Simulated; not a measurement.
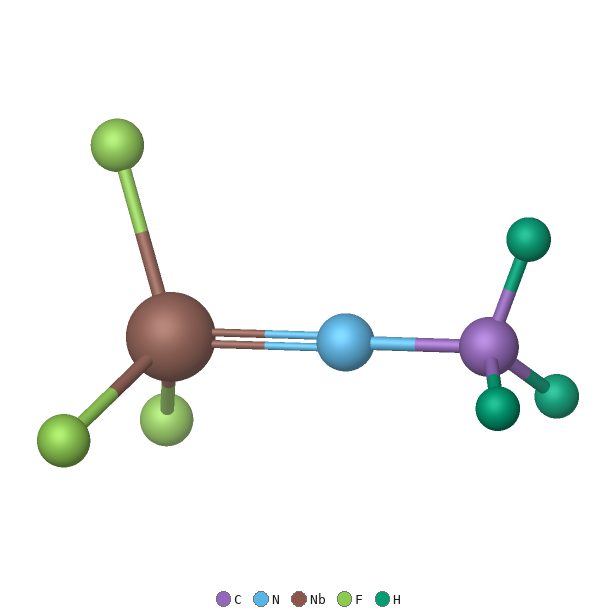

The structure as it stands in the input.

Input:

```yaml
crystal:
  periodic: [false, false, false]
  atoms:
    - {symbol: C, position_ang: [0.211936, -1.317130, 0.910659]}
    - {symbol: N, position_ang: [0.034531, -0.160910, 0.106207]}
    - {symbol: Nb, position_ang: [-0.183082, 1.248436, -0.873885]}
    - {symbol: F, position_ang: [-1.447019, 0.810247, -2.183383]}
    - {symbol: F, position_ang: [1.484769, 1.654987, -1.620474]}
    - {symbol: F, position_ang: [-0.792602, 2.609109, 0.258094]}
    - {symbol: H, position_ang: [1.253692, -1.651206, 0.879633]}
    - {symbol: H, position_ang: [-0.422746, -2.134518, 0.554439]}
    - {symbol: H, position_ang: [-0.051079, -1.105312, 1.951712]}
basis:
  gaussian: {orbitals: def2-SVP}
hamiltonian: {xc: {name: BLYP}}
md: {timestep: 2 fs, n_steps: 20, ensemble: nvt_langevin, temperature: 500, initial_velocities: maxwell_boltzmann, friction: 0.01, seed: 485}
```

It was started with:

```sh
dft run in.yaml --threads 4 --pin off --events-out ev --progress --plain --max-ram 10444MiB
```

Result (its end):

```
mean field -12273.08406155 eV, -451.0275202666 hartree, gradient 1.9e-5 eV, S^2 0.000000; 1 other end points of the search recorded, 0 dependent functions left out
the calculation of the forces begins
reference -12273.08448250 eV, -451.0275357365 hartree; 28, 28 occupied and 88, 88 virtual orbitals, 1225 factors
md step    20: t =    40.00 fs  T =   460.8 K  F+E_penalty+E_count = -12273.08406155 eV  E_kin = 0.536026 eV  (33 SCF iters)
Total energy: -12273.08448250 eV, -451.0275357365 hartree
Atom 0 at     0.532836    -1.357469     0.829373 Å, force     1.440546    -0.868093    -0.927780 eV/Å
Atom 1 at     0.132335    -0.140710     0.176155 Å, force    -0.243363    -0.812523     0.032302 eV/Å
Atom 2 at    -0.236347     1.228803    -0.872083 Å, force     1.759611    -0.014742    -1.156086 eV/Å
Atom 3 at    -1.373974     0.655821    -2.286595 Å, force    -0.055554     0.046216     0.327186 eV/Å
Atom 4 at     1.488786     1.565158    -1.722541 Å, force    -1.253743    -0.042182     0.604527 eV/Å
Atom 5 at    -0.797500     2.660238     0.219589 Å, force    -0.196325     0.180269     0.152527 eV/Å
Atom 6 at     1.574587    -1.263778     1.234205 Å, force    -0.135082     0.204777    -0.112024 eV/Å
Atom 7 at     0.604922    -2.321884     0.176843 Å, force    -0.414271     1.361857     0.339576 eV/Å
Atom 8 at    -0.061753    -1.619481     1.691678 Å, force    -0.901820    -0.055579     0.739773 eV/Å
Dipole moment:    -0.034144    -0.294358     0.269781 e Å
```

The run converged.

Run time: a run of the calculation behind this (9 atoms in its input) took 56 s (wall time) on 4 threads of Intel Xeon at 2.5 GHz. The host was shared, so the time is rough. The program was a development build.
